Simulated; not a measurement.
# Simulated STM of 1 layer of CaS on Ag(100), part 3 of 3

Wanted: filled- and empty-state images of 1 layer of CaS on Ag(100).

Plane-wave DFT, PBE-D3(BJ), built-in PAW (the session's first sound run).

So far, work function, upper face (eV): step 2 (relaxing the slab) 3.28; step 3 (band densities for the images) 3.24.

## 4. A changed input

Level of this step: plane-wave DFT, PBE-D3(BJ), built-in PAW; Tersoff-Hamann images.

A run with a changed input: it repeats the earlier run that gave the images with kpoints.mp_grid.grid from [16, 16, 1] to [4, 4, 1]; its output block differs too.

input.yaml

```yaml
crystal:
  lattice:
    - [4.02343758, 0.0, 0.0]
    - [0.0, 4.02343758, 0.0]
    - [0.0, 0.0, 25.735]
  atoms:
    - { symbol: Ag, position: [0.0, 0.5, 0.330289489] }
    - { symbol: Ag, position: [0.5, 0.0, 0.330289489] }
    - { symbol: Ag, position: [0.0, 0.0, 0.4097532543] }
    - { symbol: Ag, position: [0.5, 0.5, 0.4097532543] }
    - { symbol: Ag, position: [0.0, 0.5, 0.4905607797] }
    - { symbol: Ag, position: [0.5, 0.0, 0.4905607797] }
    - { symbol: Ag, position: [0.0, 0.0, 0.5649858168] }
    - { symbol: Ag, position: [0.5, 0.5, 0.5813486771] }
    - { symbol: S, position: [0.5, 0.5, 0.6843500885] }
    - { symbol: Ca, position: [0.0, 0.0, 0.6786805727] }
kpoints:
  mp_grid: { grid: [4, 4, 1] }
hamiltonian:
  xc: pbe
  dispersion: d3bj
scf:
  occupations: { method: fermi_dirac, width: 0.05 }
  convergence: { dr2_threshold: 1.0e-09 }
  n_extra_bands: 22
efield:
  axis: 3
  dipole_correction: true
  ramp_position: 0.97
  ramp_width: 0.06
output:
  band_densities: [{ e_range: [-0.5, 0] }, { e_range: [0, 0.5] }]
  write_potential: true
  write_density: true
  volumetric_format: npy
```

Command:

```
> dft run input.yaml --threads 4 --pin off --max-ram 6144MiB --backend cpu --events-out ev --progress --plain --runs-dir out
```

Numbers of over 12 decimals in the logs are rounded to 6 here.

Log:

```text
[...]
Crystal: 10 atoms, lattice volume = 416.599 Å³
Basis set: ecut = 420 eV, 8175 PW (Γ)
Bands: 106, of which v1, the nominal top of the filled ones, is band 84 counted from 1 (83 counted from 0)
Symmetry: 8 space group operations
[...]
k-points: 6 of 16
[...]
SCF iter   1: F=—  HF=-63449.623124 eV  |F-HF|=—  |Δ(HF+E_count)|=         —  Δρ=1.69e-3  dr2=2.48e-1  ethr=1.77e-3  p=0.063 e·Å  D=2.72e-2 V/Å  ΔV_dip=-0.70 eV  dr2_dipole=1.35e-1  V_vac-E_F(+/−)=3.41/4.11 eV  ⟨swp⟩=8.2  Hψ=2798  notcnv=0  defer=45
[...]
SCF iter  11: F=-63449.620444 eV  HF=-63449.620444 eV  |F-HF|=8.00e-11  |Δ(HF+E_count)|=   1.56e-9  Δρ=2.57e-7  dr2=2.87e-10  ethr=1.00e-12  p=0.079 e·Å  D=3.42e-2 V/Å  ΔV_dip=-0.88 eV  dr2_dipole=2.09e-11  V_vac-E_F(+/−)=3.29/4.17 eV  ⟨swp⟩=14.0  Hψ=2435  notcnv=0
SCF 1 converged in 11 iterations: F = -63449.620444 eV  dr2 = 2.87e-10
[...]
SCF converged after 11 iterations
Free energy (F): -63449.620444 eV
[...]
Internal energy: -63449.597207 eV  (E = F + TS)
E sigma→0 (E₀):  -63449.608825 eV
Entropy (-TS):   -0.023237 eV (-2.324 meV/atom)
Fermi energy:    4.473721 eV
Dipole field:    D = 0.034213 V/Å  (p = 0.078768 e·Å, saw-weighted, corrected)
Work function:   Φ+ = 3.2915 eV   Φ− = 4.1720 eV
[...]
--- Band table (eV; the first three rows and the last of 6) ---
  k-point 0: bands = [... 80 lower, 2.4023, 2.6965, 2.6965, 4.4100, 5.5885, 5.9486, 6.8680, 6.8680, ... 18 higher]
  k-point 1: bands = [... 80 lower, 1.8940, 2.3545, 3.1340, 4.1630, 5.0230, 5.7029, 6.5366, 6.9849, ... 18 higher]
  k-point 2: bands = [... 80 lower, 1.9709, 2.0775, 2.6670, 3.0773, 4.2516, 4.9580, 6.5183, 7.3969, ... 18 higher]
  k-point 5: bands = [... 80 lower, 3.8220, 4.0680, 4.0680, 4.2668, 4.3988, 4.3988, 4.5459, 4.5713, ... 18 higher]
--- Band densities, each state counted as filled ---
  window                                       electrons  max residual (eV)  cut levels
  e_range: [-0.5, 0]                            1.500000             3.4e-6           0
  e_range: [0, 0.5]                             1.000000             2.0e-5           0
```

Elapsed: 11 s, on 4 threads of Intel Xeon Platinum 8375C at 2.90GHz (Ice Lake), shared host; peak memory 1.1 GiB; 34 s of CPU time.

```csv
quantity,this run,earlier run,difference
"work function, upper face (eV)",3.292,3.241,0.051
"work function, lower face (eV)",4.172,4.206,-0.034
dipole along the normal (e·Å),0.07877,0.08638,-0.0076
decay constant at -0.5 V (Å⁻¹),0.8579,1.046,-0.19
"corrugation at -0.5 V, setpoint from 2.5 Å (Å)",0.03918,0.7751,-0.74
decay constant at +0.5 V (Å⁻¹),1.089,0.8328,0.26
"corrugation at +0.5 V, setpoint from 2.5 Å (Å)",0.9099,0.1878,0.72
```

What moves beyond 0.01 in its unit (for the dipole 0.5 % and 5e-5 e·Å, for corrugations under 0.1 Å a tenth of their size): corrugation at -0.5 V, setpoint from 2.5 Å (-0.736 Å), corrugation at +0.5 V, setpoint from 2.5 Å (+0.722 Å), decay constant at +0.5 V (+0.256 Å⁻¹), decay constant at -0.5 V (-0.189 Å⁻¹) and dipole along the normal (-0.00761 e·Å), among others.

The change shows in the results, which are not taken further.

## 5. Varying the input: magnetization = {"spin_polarized": true}

This step: plane-wave DFT, PBE-D3(BJ), built-in PAW; Tersoff-Hamann images, but for the change named below.

Another changed input: it repeats the earlier run that gave the images with magnetization to spin_polarized: true; its output block differs too.

Edit input.yaml of step 4 so:

```diff
@@ -17,3 +17,3 @@
 kpoints:
-  mp_grid: { grid: [4, 4, 1] }
+  mp_grid: { grid: [16, 16, 1] }
 hamiltonian:
@@ -35 +35,3 @@
   volumetric_format: npy
+magnetization:
+  spin_polarized: true
```

Log:

```text
[...]
Crystal: 10 atoms, lattice volume = 416.599 Å³
Basis set: ecut = 420 eV, 8175 PW (Γ)
Bands: 106, of which v1, the nominal top of the filled ones, is band 84 counted from 1 (83 counted from 0)
Symmetry: 8 space group operations
[...]
k-points: 45 of 256
[...]
SCF iter   1: F=—  HF=-63452.383704 eV  |F-HF|=—  |Δ(HF+E_count)|=         —  Δρ=2.09e-2 (↑2.09e-2 ↓2.09e-2)  dr2=1.30e1  dr2_m=0.00e0  M=0.000 μB ∫|m|=0.000 μB  β_m=0.30  ethr=3.10e-3  p=-0.000 e·Å  D=-1.68e-7 V/Å  ΔV_dip=0.00 eV  dr2_dipole=1.66e0  V_vac-E_F(+/−)=4.81/4.81 eV  ⟨swp⟩=9.8  Hψ=22331  notcnv=0  defer=283
[...]
spin=Collinear: LDOS preconditioning applied to the charge; magnetization (m = ρ↑ − ρ↓) channel mixes plain (no charge-response kernel on spin).
SCF iter   2: F=—  HF=-63450.219459 eV  |F-HF|=—  |Δ(HF+E_count)|=    2.16e0  Δρ=8.32e-3 (↑8.32e-3 ↓8.32e-3)  dr2=3.79e0  dr2_m=0.00e0  M=0.000 μB ∫|m|=0.000 μB  β_m=0.39  ethr=3.10e-3  p=0.041 e·Å  D=1.78e-2 V/Å  ΔV_dip=-0.46 eV  dr2_dipole=9.24e-1  V_vac-E_F(+/−)=4.25/4.71 eV  ⟨swp⟩=2.1  Hψ=7966  notcnv=0  defer=551
density mixer auto → msr1: a metal under ldos (density of states about μ 0.41 of a free-electron gas's, 106 screened modes)
SCF iter   3: F=—  HF=-63446.874237 eV  |F-HF|=—  |Δ(HF+E_count)|=    3.35e0  Δρ=9.83e-3 (↑8.26e-3 ↓9.83e-3)  dr2=1.71e0  dr2_m=2.57e-1  M=3.780 μB ∫|m|=3.780 μB  ethr=2.25e-3  p=0.076 e·Å  D=3.28e-2 V/Å  ΔV_dip=-0.84 eV  dr2_dipole=4.60e-1  V_vac-E_F(+/−)=3.81/4.66 eV  ⟨swp⟩=2.2  Hψ=6819  notcnv=0  defer=554
[...]
SCF iter  14: F=-63449.655324 eV  HF=-63449.655324 eV  |F-HF|=3.93e-10  |Δ(HF+E_count)|=   1.87e-9  Δρ=1.42e-7 (↑1.42e-7 ↓1.42e-7)  dr2=3.33e-10  dr2_m=0.00e0  M=0.000 μB ∫|m|=0.000 μB  ethr=1.00e-12  p=0.086 e·Å  D=3.75e-2 V/Å  ΔV_dip=-0.97 eV  dr2_dipole=2.55e-12  V_vac-E_F(+/−)=3.24/4.21 eV  ⟨swp⟩=13.8  Hψ=25202  notcnv=0
SCF 1 converged in 14 iterations: F = -63449.655324 eV  dr2 = 3.33e-10
[...]
SCF converged after 14 iterations
Magnetization: 0.0000 μB (84.0000 up, 84.0000 down)
Absolute magnetization: 0.0000 μB (∫|ρ↑−ρ↓|)
[...]
Per-site moments (μB) at R_I (Å): [(0.0, 1.173562), (0.0, 1.173562), (0.0, 1.173562), (0.0, 1.173562), (0.0, 1.145792), (0.0, 1.145792), (0.0, 1.145792), (0.0, 1.093431), (0.0, 1.093431), (0.0, 1.175105)]
Free energy (F): -63449.655324 eV
[...]
Internal energy: -63449.634720 eV  (E = F + TS)
E sigma→0 (E₀):  -63449.645022 eV
Entropy (-TS):   -0.020604 eV (-2.060 meV/atom)
Fermi energy:    4.464687 eV
Dipole field:    D = 0.037516 V/Å  (p = 0.086373 e·Å, saw-weighted, corrected)
Work function:   Φ+ = 3.2410 eV   Φ− = 4.2065 eV
[...]
--- Band table (eV; the first three rows and the last of 90) ---
  k-point 0 ↑: bands = [... 80 lower, 2.4163, 2.6821, 2.6821, 4.4413, 5.6025, 5.9292, 6.8805, 6.8805, ... 18 higher]
  k-point 1 ↑: bands = [... 80 lower, 2.4830, 2.5762, 2.6532, 4.4920, 5.6763, 6.0225, 6.6059, 6.9739, ... 18 higher]
  k-point 2 ↑: bands = [... 80 lower, 2.2697, 2.5737, 2.6839, 4.6302, 5.8776, 5.9229, 6.2717, 7.1526, ... 18 higher]
  k-point 44 ↓: bands = [... 80 lower, 3.8266, 4.1032, 4.1032, 4.2711, 4.3924, 4.3924, 4.6157, 4.6400, ... 18 higher]
--- Band densities, each state counted as filled ---
  window                                       electrons  max residual (eV)  cut levels
  e_range: [-0.5, 0]                 0.656250 + 0.656250             2.7e-6           0
  e_range: [0, 0.5]                  0.632812 + 0.632812             1.8e-5           0
```

Wall time 1.8 min (4 threads); peak memory 3.7 GiB; 6.6 min of CPU time.

This step gave:

```yaml
dipole_along_the_normal: 0.08637 e·Å
corrugation_at_minus_0p5_v_setpoint_from_2p5_a_polarised_tip: 0.7751 Å
decay_constant_at_plus_0p5_v: 0.8329 Å⁻¹
corrugation_at_plus_0p5_v_setpoint_from_2p5_a_polarised_tip: 0.1878 Å
```

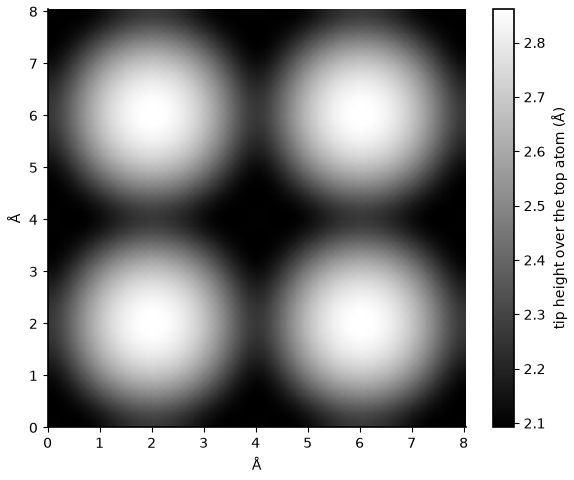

Tip height over the top atom over a1 and a2. Constant current at the density 1.108e-04 e/Å^3, sample bias -0.5 V. The cell is repeated, with its origin at the lower left corner.

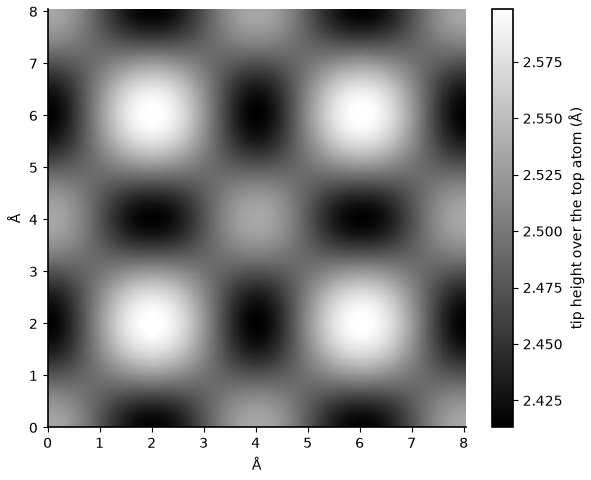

Tip height over the top atom over a1 and a2. Constant current at the density 4.048e-04 e/Å^3, sample bias +0.5 V. The cell is repeated, with its origin at the lower left corner.

```csv
quantity,this run,earlier run,difference
"work function, upper face (eV)",3.241,3.241,1.9e-5
"work function, lower face (eV)",4.206,4.206,-1.8e-5
dipole along the normal (e·Å),0.08637,0.08638,-3.3e-6
decay constant at -0.5 V (Å⁻¹),1.046,1.046,6.5e-6
"corrugation at -0.5 V, setpoint from 2.5 Å (Å)",0.7751,0.7751,8.5e-7
decay constant at +0.5 V (Å⁻¹),0.8329,0.8328,1.2e-5
"corrugation at +0.5 V, setpoint from 2.5 Å (Å)",0.1878,0.1878,1.4e-6
```

Nothing in the table moves by 0.01 in its unit (for the dipole 0.5 % and 5e-5 e·Å). The run took 14 SCF cycles against 10.

## 6. What came out

| Item | Value |
| --- | --- |
| work function | 3.24 eV |
| filled states, sample bias -0.1 V, setpoint the mean density at 2.5 Å | corrugation 0.54 Å, highest over S |
| filled states, sample bias -0.1 V, setpoint the mean density at 4 Å | corrugation 0.23 Å, highest over S |
| filled states, sample bias -0.5 V, setpoint the mean density at 2.5 Å | corrugation 0.78 Å, highest over S |
| filled states, sample bias -0.5 V, setpoint the mean density at 4 Å | corrugation 0.48 Å, highest over S |
| filled states, sample bias -1 V, setpoint the mean density at 2.5 Å | corrugation 0.78 Å, highest over S |
| filled states, sample bias -1 V, setpoint the mean density at 4 Å | corrugation 0.48 Å, highest over S |
| empty states, sample bias +0.1 V, setpoint the mean density at 2.5 Å | corrugation 0.15 Å, highest over S |
| empty states, sample bias +0.1 V, setpoint the mean density at 4 Å | corrugation 0.023 Å, highest over S |
| empty states, sample bias +0.5 V, setpoint the mean density at 2.5 Å | corrugation 0.19 Å, highest over S |
| empty states, sample bias +0.5 V, setpoint the mean density at 4 Å | corrugation 0.035 Å, highest over S |
| empty states, sample bias +1 V, setpoint the mean density at 2.5 Å | corrugation 0.26 Å, highest over S |
| empty states, sample bias +1 V, setpoint the mean density at 4 Å | corrugation 0.062 Å, highest over S |

In words: The bright spots lie over S in the filled states and over S in the empty states, with corrugations from 0.023 to 0.78 Å. Between 3 and 5 Å the density falls as exp(−2κz) with κ from 0.83 to 1.08 Å⁻¹, so the current drops by a factor of 5.3 to 8.8 per ångström. Windows of 0.1 eV or less hold few states of the mesh, so their images are sensitive to sampling. The Tersoff-Hamann model takes an s-wave tip and leaves out forces between tip and sample. Images nearer than 3 Å are at the edge of what it can describe. The metal is strained in the plane to fit the layer, and one registry was run. Spin-orbit coupling is left out, which matters for the bands of elements this heavy.

[Logs are printed without paths, hosts, clocks, repeated set-up lines and the standing remarks that a program may print on its own settings, such as how far it seeks lower states.]

[Hosts, paths, dates, database ids (printed as entryN), source tags and the programs' standing remarks are cut or masked in the printed files.]
